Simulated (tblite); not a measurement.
**Geometry relaxation of C2H9NO2Si2**

System: C2H9NO2Si2.
Method: GFN2-xTB geometry optimisation, gas phase (tblite 0.8.0).

It belongs to a series of runs on one base structure; here: H on Si replaced by NHCOCH3.

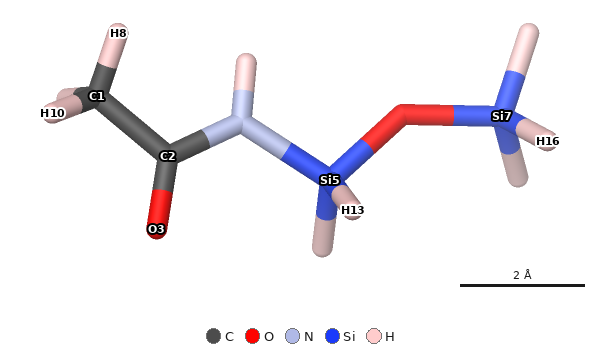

**Figure 1.** The input geometry (stick view, seen at a tilt; atoms are numbered from 1 in the order of the input).

The input:
```
{"job": {"kind": "relax", "xc": "GFN2-xTB", "basis": "xTB"}, "charge": 0, "multiplicity": 1}
C      2.870800     0.421800     1.389700
C      1.795100    -0.513300     0.876300
O      1.913300    -1.735100     1.032100
N      0.740900     0.132700     0.297000
Si    -0.613600    -0.742000    -0.330600
O     -1.627100     0.424300    -0.935700
Si    -3.089100     0.489000    -1.698700
H      2.905900     1.341400     0.792300
H      2.648900     0.684300     2.430200
H      3.834000    -0.066700     1.340000
H      0.688100     1.126300     0.222200
H     -1.309400    -1.476900     0.744300
H     -0.180000    -1.611800    -1.438400
H     -4.122900    -0.120700    -0.829000
H     -3.442900     1.909900    -1.962900
H     -3.019400    -0.254500    -2.964100
```

The first line tells a small driver script what to run in tblite; the rest is the geometry in Å.

Run on 1 CPU thread, shared host.

Command:
```bash
OMP_NUM_THREADS=1 python <driver script> task.json out
```

The program's output:
```
step      E/eV     max force
  0    -640.41551    2.441
  1    -640.48301    2.200
  2    -640.53137    0.697
  3    -640.55926    0.472
  4    -640.57364    0.398
  5    -640.58425    0.358
  6    -640.59581    0.366
  7    -640.60753    0.319
  8    -640.61673    0.293
  9    -640.62279    0.193
 10    -640.62789    0.216
 11    -640.63376    0.235
 12    -640.64088    0.250
 13    -640.64675    0.189
 14    -640.65011    0.121
 15    -640.65254    0.129
 16    -640.65524    0.155
 17    -640.65799    0.136
 18    -640.66027    0.111
 19    -640.66172    0.086
 20    -640.66265    0.091
 21    -640.66354    0.094
 22    -640.66460    0.090
 23    -640.66578    0.098
 24    -640.66680    0.065
 25    -640.66751    0.072
 26    -640.66807    0.060
 27    -640.66867    0.074
 28    -640.66937    0.074
 29    -640.67002    0.066
 30    -640.67046    0.046
 31    -640.67071    0.035
 32    -640.67092    0.036
 33    -640.67116    0.036
 34    -640.67143    0.037
 35    -640.67169    0.037
 36    -640.67189    0.032
 37    -640.67206    0.031
 38    -640.67223    0.035
 39    -640.67245    0.036
 40    -640.67268    0.043
 41    -640.67284    0.029
 42    -640.67292    0.018
 43    -640.67297    0.015
 44    -640.67299    0.013
 45    -640.67301    0.013
 46    -640.67303    0.014
 47    -640.67306    0.019
 48    -640.67312    0.033
 49    -640.67323    0.049
 50    -640.67342    0.059
 51    -640.67369    0.057
 52    -640.67401    0.051
 53    -640.67437    0.059
 54    -640.67481    0.073
 55    -640.67537    0.077
 56    -640.67596    0.063
 57    -640.67647    0.086
 58    -640.67664    0.101
 59    -640.67734    0.076
 60    -640.67773    0.054
 61    -640.67812    0.063
 62    -640.67833    0.041
 63    -640.67852    0.050
 64    -640.67871    0.023
 65    -640.67887    0.026
 66    -640.67900    0.024
 67    -640.67907    0.032
 68    -640.67917    0.027
 69    -640.67924    0.025
 70    -640.67930    0.009
```

Trajectory as extended XYZ (Å, eV, eV/Å), 14 of the 71 frames kept, from step=0 to step=70:
```
16
Properties=species:S:1:pos:R:3:forces:R:3 step=0 energy=-640.41551
C     2.8708    0.4218    1.3897   -0.1450   0.5130  -0.1510
C     1.7951   -0.5133    0.8763    0.5980  -0.9680   0.5330
O     1.9133   -1.7351    1.0321   -0.9640   2.1260  -0.7150
N     0.7409    0.1327    0.2970   -0.0950  -1.1940   0.0420
Si   -0.6136   -0.7420   -0.3306   -0.8320  -0.3140  -0.4120
O    -1.6271    0.4243   -0.9357   -0.0350  -0.5150   0.0260
Si   -3.0891    0.4890   -1.6987   -0.0820   0.0880   0.1630
H     2.9059    1.3414    0.7923    0.0010  -0.1950   0.2040
H     2.6489    0.6843    2.4302    0.0840  -0.0860  -0.2190
H     3.8340   -0.0667    1.3400    0.1160  -0.1140   0.1120
H     0.6881    1.1263    0.2222    0.4730   0.4280   0.2130
H    -1.3094   -1.4769    0.7443    0.1390   0.2270  -0.2300
H    -0.1800   -1.6118   -1.4384   -0.0900   0.2060   0.1920
H    -4.1229   -0.1207   -0.8290    0.3360   0.1250  -0.1370
H    -3.4429    1.9099   -1.9629    0.3860  -0.3920   0.2120
H    -3.0194   -0.2545   -2.9641    0.1090   0.0640   0.1680
16
Properties=species:S:1:pos:R:3:forces:R:3 step=5 energy=-640.58425
C     2.8763    0.4396    1.3853   -0.1750  -0.0210  -0.0770
C     1.7888   -0.4865    0.8785   -0.0560  -0.1620  -0.0690
O     1.8481   -1.6903    0.9911   -0.0710  -0.0700  -0.0330
N     0.7195    0.1098    0.2926   -0.0210   0.1150   0.0100
Si   -0.6462   -0.7633   -0.3481    0.0880  -0.0250   0.0430
O    -1.6446    0.3849   -0.9399    0.0680  -0.0770   0.0460
Si   -3.0890    0.4841   -1.6923   -0.0150  -0.0750  -0.0170
H     2.9098    1.3514    0.7965    0.0760   0.0460   0.0310
H     2.6561    0.6846    2.4227    0.0160   0.0450   0.0060
H     3.8362   -0.0694    1.3514   -0.0490   0.0030  -0.0100
H     0.7338    1.1098    0.2458   -0.0040   0.3570  -0.0210
H    -1.3105   -1.4645    0.7348   -0.0950  -0.0420   0.0770
H    -0.1877   -1.6039   -1.4375    0.0050  -0.0690  -0.1230
H    -4.0973   -0.1146   -0.8316   -0.0510  -0.0710   0.1180
H    -3.3953    1.8861   -1.9376    0.2230   0.1190   0.1060
H    -3.0058   -0.2489   -2.9470    0.0620  -0.0730  -0.0860
16
Properties=species:S:1:pos:R:3:forces:R:3 step=11 energy=-640.63376
C     2.8529    0.4349    1.3743    0.0390   0.0090   0.0210
C     1.7586   -0.4716    0.8591   -0.1360  -0.0860  -0.0670
O     1.7799   -1.6824    0.9473   -0.0180   0.2320  -0.0360
N     0.7043    0.1624    0.2896   -0.1140  -0.0150  -0.0690
Si   -0.6292   -0.7869   -0.3396    0.0980   0.1060   0.0470
O    -1.6438    0.3368   -0.9346    0.0120   0.0060   0.0030
Si   -3.0835    0.4594   -1.6857    0.0460  -0.0530  -0.0290
H     2.9243    1.3548    0.8048   -0.0460   0.0540  -0.1150
H     2.6478    0.6927    2.4087   -0.0890  -0.0160   0.1290
H     3.8062   -0.0756    1.3457    0.1230  -0.1590  -0.0120
H     0.7428    1.1712    0.2479   -0.1190  -0.0910  -0.0450
H    -1.3277   -1.4691    0.7432    0.0910  -0.0230  -0.0020
H    -0.1915   -1.6153   -1.4576    0.0470   0.0010   0.0890
H    -4.0932   -0.1315   -0.8036    0.0400   0.0280  -0.0830
H    -3.2746    1.8963   -1.8772    0.0750  -0.0550   0.0450
H    -2.9807   -0.2671   -2.9577   -0.0480   0.0630   0.1250
16
Properties=species:S:1:pos:R:3:forces:R:3 step=16 energy=-640.65524
C     2.8469    0.4324    1.3726   -0.0330  -0.0180  -0.0300
C     1.7332   -0.4442    0.8414    0.0380   0.1090   0.0170
O     1.7354   -1.6541    0.9133   -0.0420  -0.0540  -0.0280
N     0.6851    0.1973    0.2777    0.0350   0.0080   0.0160
Si   -0.6139   -0.7908   -0.3295   -0.0390  -0.0810  -0.0130
O    -1.6321    0.3184   -0.9282    0.0240   0.0330   0.0150
Si   -3.0647    0.4456   -1.6769    0.0070   0.0570   0.0310
H     2.9221    1.3496    0.7901    0.0530  -0.0510   0.0740
H     2.6215    0.6851    2.4115    0.0650  -0.0240  -0.1190
H     3.7909   -0.1123    1.3390   -0.1300   0.0700   0.0460
H     0.6970    1.2036    0.2274   -0.0300   0.0040  -0.0070
H    -1.3019   -1.4814    0.7495    0.0570  -0.0410   0.0640
H    -0.1729   -1.6234   -1.4367    0.0840  -0.0430   0.0150
H    -4.0865   -0.1361   -0.8115   -0.0260  -0.0030  -0.0090
H    -3.1848    1.8885   -1.8302   -0.0430   0.0560  -0.0240
H    -2.9829   -0.2694   -2.9447   -0.0220  -0.0220  -0.0470
16
Properties=species:S:1:pos:R:3:forces:R:3 step=22 energy=-640.66460
C     2.8363    0.4288    1.3650    0.0230   0.0220   0.0210
C     1.7162   -0.4258    0.8296    0.0250  -0.0350  -0.0230
O     1.7031   -1.6384    0.8879    0.0030  -0.0640   0.0090
N     0.6714    0.2134    0.2694    0.0010   0.0310   0.0110
Si   -0.6073   -0.8088   -0.3239   -0.0260  -0.0150  -0.0130
O    -1.6224    0.3088   -0.9207   -0.0470  -0.0750  -0.0170
Si   -3.0536    0.4547   -1.6716   -0.0190   0.0120  -0.0040
H     2.9398    1.3467    0.7949    0.0120   0.0360  -0.0370
H     2.6183    0.6821    2.3998   -0.0300   0.0190   0.0580
H     3.7683   -0.1270    1.3450    0.0220  -0.0480  -0.0120
H     0.6652    1.2174    0.2161    0.0000   0.0890   0.0000
H    -1.2651   -1.5020    0.7733    0.0210  -0.0110   0.0080
H    -0.1335   -1.6424   -1.4174    0.0170  -0.0140   0.0080
H    -4.0884   -0.1339   -0.8214    0.0180   0.0420  -0.0080
H    -3.1637    1.9032   -1.8193   -0.0280  -0.0330  -0.0130
H    -2.9922   -0.2679   -2.9419    0.0080   0.0430   0.0140
16
Properties=species:S:1:pos:R:3:forces:R:3 step=27 energy=-640.66867
C     2.8362    0.4280    1.3663   -0.0120  -0.0120  -0.0180
C     1.7114   -0.4182    0.8220   -0.0300   0.0130   0.0080
O     1.6878   -1.6329    0.8734    0.0210   0.0710  -0.0080
N     0.6669    0.2287    0.2683   -0.0140  -0.0100  -0.0120
Si   -0.5994   -0.8210   -0.3195    0.0440   0.0170   0.0210
O    -1.6339    0.2736   -0.9220    0.0080  -0.0090   0.0040
Si   -3.0574    0.4621   -1.6731   -0.0070  -0.0340  -0.0120
H     2.9544    1.3453    0.7947   -0.0050  -0.0180  -0.0110
H     2.6085    0.6873    2.4000    0.0220  -0.0220  -0.0160
H     3.7599   -0.1432    1.3446    0.0070   0.0020   0.0460
H     0.6556    1.2353    0.2149    0.0190  -0.0450   0.0140
H    -1.2386   -1.5165    0.7879    0.0120   0.0050  -0.0060
H    -0.1076   -1.6569   -1.4043   -0.0010   0.0120   0.0100
H    -4.0904   -0.1188   -0.8229   -0.0600   0.0140   0.0270
H    -3.1678    1.9091   -1.8218    0.0080   0.0000   0.0040
H    -2.9931   -0.2529   -2.9438   -0.0100   0.0150  -0.0510
16
Properties=species:S:1:pos:R:3:forces:R:3 step=32 energy=-640.67092
C     2.8355    0.4269    1.3644    0.0110   0.0010   0.0150
C     1.7057   -0.4068    0.8174    0.0270  -0.0040   0.0020
O     1.6800   -1.6215    0.8612   -0.0060  -0.0350  -0.0010
N     0.6626    0.2407    0.2664    0.0210   0.0010   0.0110
Si   -0.5895   -0.8277   -0.3141   -0.0200  -0.0030  -0.0100
O    -1.6425    0.2448   -0.9234   -0.0130   0.0080  -0.0050
Si   -3.0626    0.4562   -1.6748   -0.0130  -0.0040   0.0000
H     2.9636    1.3405    0.7895    0.0200  -0.0080   0.0120
H     2.6069    0.6856    2.3974   -0.0040   0.0270  -0.0020
H     3.7534   -0.1547    1.3567   -0.0010   0.0110  -0.0070
H     0.6527    1.2462    0.2170   -0.0090   0.0100  -0.0010
H    -1.2177   -1.5249    0.7970    0.0000   0.0010   0.0150
H    -0.0901   -1.6630   -1.3939    0.0110   0.0050  -0.0130
H    -4.1072   -0.1026   -0.8188   -0.0120   0.0060  -0.0280
H    -3.1611    1.9067   -1.8183    0.0170  -0.0180   0.0120
H    -2.9972   -0.2373   -2.9591   -0.0290   0.0030  -0.0010
16
Properties=species:S:1:pos:R:3:forces:R:3 step=38 energy=-640.67223
C     2.8386    0.4254    1.3676    0.0050   0.0090  -0.0050
C     1.7086   -0.4060    0.8165   -0.0120   0.0020   0.0020
O     1.6788   -1.6212    0.8551    0.0240  -0.0070   0.0080
N     0.6651    0.2433    0.2675   -0.0150  -0.0020  -0.0070
Si   -0.5866   -0.8292   -0.3125   -0.0030  -0.0160  -0.0030
O    -1.6521    0.2300   -0.9252    0.0030  -0.0260   0.0080
Si   -3.0705    0.4506   -1.6776    0.0150   0.0160   0.0070
H     2.9772    1.3349    0.7900   -0.0010   0.0140  -0.0230
H     2.6055    0.6966    2.3962   -0.0050  -0.0050   0.0080
H     3.7549   -0.1575    1.3649    0.0080  -0.0180   0.0200
H     0.6508    1.2488    0.2199    0.0070   0.0080   0.0050
H    -1.2062   -1.5258    0.8055    0.0050   0.0120  -0.0140
H    -0.0782   -1.6600   -1.3933   -0.0080   0.0150   0.0050
H    -4.1275   -0.0932   -0.8293   -0.0100  -0.0190  -0.0090
H    -3.1500    1.9009   -1.8112    0.0020   0.0350  -0.0010
H    -3.0159   -0.2285   -2.9694   -0.0140  -0.0180   0.0000
16
Properties=species:S:1:pos:R:3:forces:R:3 step=43 energy=-640.67297
C     2.8410    0.4264    1.3681   -0.0010   0.0020   0.0010
C     1.7103   -0.4046    0.8161    0.0050   0.0020   0.0000
O     1.6841   -1.6201    0.8535    0.0020   0.0120  -0.0010
N     0.6653    0.2442    0.2682    0.0030  -0.0040   0.0020
Si   -0.5838   -0.8327   -0.3116    0.0020   0.0020   0.0000
O    -1.6604    0.2134   -0.9252   -0.0020   0.0100   0.0000
Si   -3.0744    0.4533   -1.6791   -0.0080   0.0020  -0.0040
H     2.9865    1.3324    0.7854    0.0010  -0.0070  -0.0070
H     2.6036    0.7029    2.3946   -0.0090   0.0070  -0.0030
H     3.7542   -0.1622    1.3760   -0.0040   0.0000   0.0040
H     0.6513    1.2502    0.2234    0.0020  -0.0080   0.0030
H    -1.1989   -1.5251    0.8094   -0.0050  -0.0130   0.0060
H    -0.0715   -1.6559   -1.3943    0.0030  -0.0090  -0.0100
H    -4.1404   -0.0922   -0.8417    0.0010   0.0010   0.0040
H    -3.1420    1.9063   -1.8065    0.0050   0.0000   0.0020
H    -3.0326   -0.2274   -2.9716    0.0060   0.0030   0.0030
16
Properties=species:S:1:pos:R:3:forces:R:3 step=48 energy=-640.67312
C     2.8407    0.4275    1.3681   -0.0010   0.0030  -0.0010
C     1.7109   -0.4035    0.8157    0.0010  -0.0030   0.0010
O     1.6866   -1.6187    0.8529    0.0020  -0.0330   0.0000
N     0.6648    0.2433    0.2682    0.0010   0.0010   0.0010
Si   -0.5839   -0.8341   -0.3120   -0.0120  -0.0100  -0.0060
O    -1.6619    0.2124   -0.9244    0.0060  -0.0080   0.0060
Si   -3.0758    0.4545   -1.6789    0.0130  -0.0060   0.0130
H     2.9893    1.3300    0.7812    0.0040   0.0040  -0.0030
H     2.5994    0.7082    2.3926   -0.0010   0.0110  -0.0070
H     3.7526   -0.1632    1.3806   -0.0050   0.0040   0.0090
H     0.6515    1.2490    0.2249   -0.0100   0.0110  -0.0040
H    -1.1986   -1.5291    0.8096    0.0080   0.0030  -0.0180
H    -0.0706   -1.6568   -1.3967   -0.0080   0.0090   0.0130
H    -4.1422   -0.0919   -0.8423    0.0020   0.0070   0.0010
H    -3.1370    1.9078   -1.8038   -0.0040   0.0030  -0.0010
H    -3.0333   -0.2265   -2.9708    0.0030   0.0040  -0.0040
16
Properties=species:S:1:pos:R:3:forces:R:3 step=54 energy=-640.67481
C     2.8327    0.4428    1.3644    0.0170  -0.0150   0.0020
C     1.7203   -0.4140    0.8129    0.0030  -0.0120  -0.0010
O     1.7280   -1.6294    0.8492   -0.0360   0.0590  -0.0230
N     0.6613    0.2193    0.2702    0.0030  -0.0070   0.0110
Si   -0.5874   -0.8526   -0.3198    0.0510   0.0060   0.0220
O    -1.6734    0.1980   -0.9056    0.0020  -0.0050   0.0130
Si   -3.0789    0.4678   -1.6659    0.0110   0.0180  -0.0230
H     3.0311    1.3006    0.7259   -0.0350  -0.0180  -0.0040
H     2.5471    0.7984    2.3537    0.0020   0.0070  -0.0180
H     3.7301   -0.1617    1.4578    0.0290   0.0120   0.0310
H     0.6387    1.2263    0.2383   -0.0130  -0.0320  -0.0040
H    -1.1829   -1.5824    0.7870   -0.0290   0.0000   0.0280
H    -0.0697   -1.6610   -1.4101    0.0040  -0.0080  -0.0470
H    -4.1609   -0.0675   -0.8423    0.0130   0.0090   0.0010
H    -3.1117    1.9233   -1.7856   -0.0150  -0.0080   0.0110
H    -3.0320   -0.1990   -2.9653   -0.0070  -0.0050   0.0020
16
Properties=species:S:1:pos:R:3:forces:R:3 step=59 energy=-640.67734
C     2.8267    0.4555    1.3601   -0.0090   0.0120   0.0270
C     1.7296   -0.4213    0.8086   -0.0110   0.0190   0.0100
O     1.7529   -1.6353    0.8310    0.0380  -0.0580   0.0100
N     0.6572    0.1969    0.2765   -0.0140   0.0180  -0.0100
Si   -0.5789   -0.8806   -0.3236   -0.0590  -0.0410  -0.0260
O    -1.6821    0.1719   -0.8771    0.0100  -0.0120  -0.0120
Si   -3.0712    0.4836   -1.6527    0.0180  -0.0250   0.0260
H     3.0675    1.2581    0.6650    0.0160  -0.0630   0.0040
H     2.4899    0.9029    2.2954    0.0040  -0.0260  -0.0190
H     3.7074   -0.1508    1.5573   -0.0150   0.0540  -0.0160
H     0.6155    1.2019    0.2499   -0.0080   0.0500   0.0000
H    -1.1750   -1.6388    0.7669    0.0170   0.0230   0.0050
H    -0.0707   -1.6646   -1.4400    0.0060   0.0270   0.0080
H    -4.1711   -0.0377   -0.8423    0.0190   0.0150  -0.0070
H    -3.0744    1.9405   -1.7529   -0.0110   0.0020   0.0000
H    -3.0308   -0.1734   -2.9573    0.0010   0.0060   0.0010
16
Properties=species:S:1:pos:R:3:forces:R:3 step=65 energy=-640.67887
C     2.8171    0.4662    1.3600    0.0050   0.0020  -0.0070
C     1.7345   -0.4295    0.8085   -0.0020  -0.0040  -0.0050
O     1.7821   -1.6433    0.8198    0.0070   0.0060   0.0100
N     0.6523    0.1779    0.2802   -0.0070  -0.0040   0.0040
Si   -0.5776   -0.9039   -0.3289   -0.0040   0.0080  -0.0050
O    -1.6884    0.1502   -0.8611   -0.0050   0.0040  -0.0180
Si   -3.0659    0.4940   -1.6415   -0.0060   0.0130  -0.0020
H     3.1024    1.2105    0.6188   -0.0060  -0.0060   0.0210
H     2.4473    0.9786    2.2471   -0.0030   0.0010  -0.0260
H     3.6846   -0.1290    1.6314   -0.0160  -0.0070  -0.0050
H     0.5971    1.1838    0.2611    0.0040  -0.0060   0.0100
H    -1.1620   -1.6779    0.7558    0.0110   0.0080   0.0060
H    -0.0667   -1.6617   -1.4610    0.0080   0.0050   0.0030
H    -4.1788   -0.0100   -0.8412    0.0000  -0.0090   0.0120
H    -3.0554    1.9525   -1.7313    0.0090  -0.0100   0.0030
H    -3.0302   -0.1493   -2.9528    0.0040  -0.0010  -0.0010
16
Properties=species:S:1:pos:R:3:forces:R:3 step=70 energy=-640.67930
C     2.8124    0.4702    1.3574    0.0000   0.0000   0.0030
C     1.7351   -0.4309    0.8055   -0.0030  -0.0010   0.0080
O     1.7924   -1.6441    0.8136   -0.0040   0.0020  -0.0030
N     0.6478    0.1723    0.2826    0.0030   0.0000   0.0000
Si   -0.5763   -0.9127   -0.3314    0.0070   0.0020  -0.0010
O    -1.6951    0.1335   -0.8601    0.0060   0.0010   0.0000
Si   -3.0682    0.4989   -1.6378    0.0010  -0.0090  -0.0020
H     3.1215    1.1908    0.6034    0.0040   0.0000  -0.0050
H     2.4272    1.0129    2.2190   -0.0020  -0.0030  -0.0040
H     3.6666   -0.1266    1.6639   -0.0010   0.0000   0.0010
H     0.5895    1.1779    0.2698   -0.0020  -0.0020   0.0040
H    -1.1477   -1.6933    0.7552   -0.0040   0.0040   0.0000
H    -0.0573   -1.6601   -1.4666    0.0020  -0.0010  -0.0010
H    -4.1861    0.0006   -0.8399    0.0070  -0.0010   0.0020
H    -3.0363    1.9569   -1.7173   -0.0050   0.0060   0.0000
H    -3.0331   -0.1372   -2.9527   -0.0070   0.0020  -0.0020
```

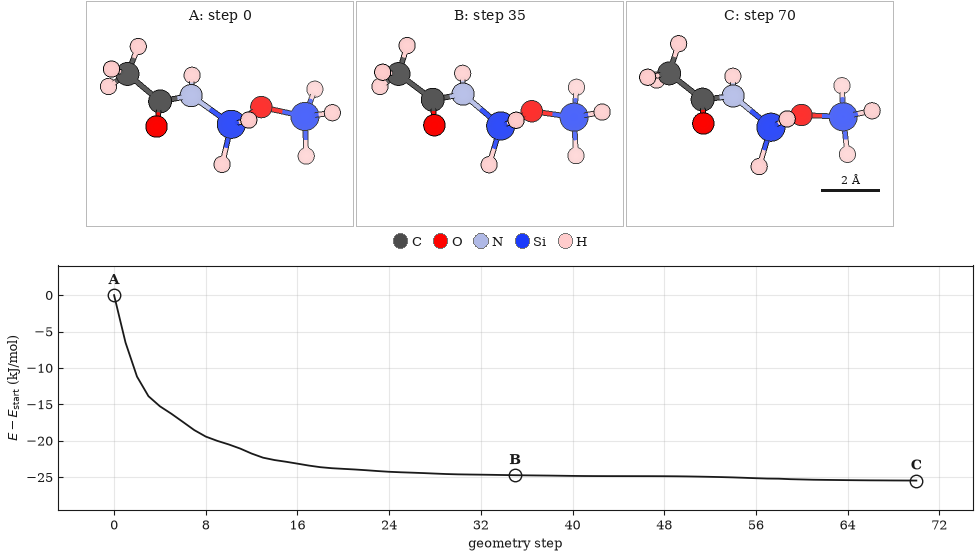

**Figure 2.** Frames of the relaxation (ball-and-stick view, seen at a tilt) above the curves, on which the letters mark them (steps are counted from 0).

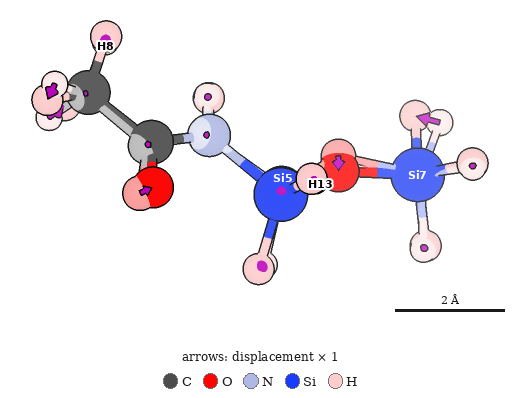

**Figure 3.** Start (faint) and end (solid) with the displacements as pink arrows, at true length (ball-and-stick view, seen at a tilt). The two geometries are laid on each other by the best rigid fit. After 70 geometry steps the energy has fallen by 25.5 kJ/mol. The largest force component goes from 2.1 to 0.009 eV/Å. The atom that moves furthest after the best rigid fit is H15 (0.48 Å). By element the largest moves are H 0.48 Å, O 0.31 Å, Si 0.17 Å, C 0.12 Å, N 0.10 Å. Among the contacts that change: Si5–O6 1.659 → 1.620 Å, O6–Si7 1.650 → 1.620 Å, Si7–H15 1.488 → 1.461 Å, C2–O3 1.237 → 1.215 Å. Among the angles that change: Si5–O6–Si7 137.5° → 152.6°, Si5–N4–H11 115.8° → 125.1°, O3–C2–N4 126.5° → 119.2°. (Atoms are counted from 1 in the order of the input.)

Summary:

- outcome: converged
- total energy: −640.6793 eV
- wall time: 1.4 s
- peak memory: 0.18 GiB

Hardware used: one thread of AMD EPYC. The machine was shared with other jobs.
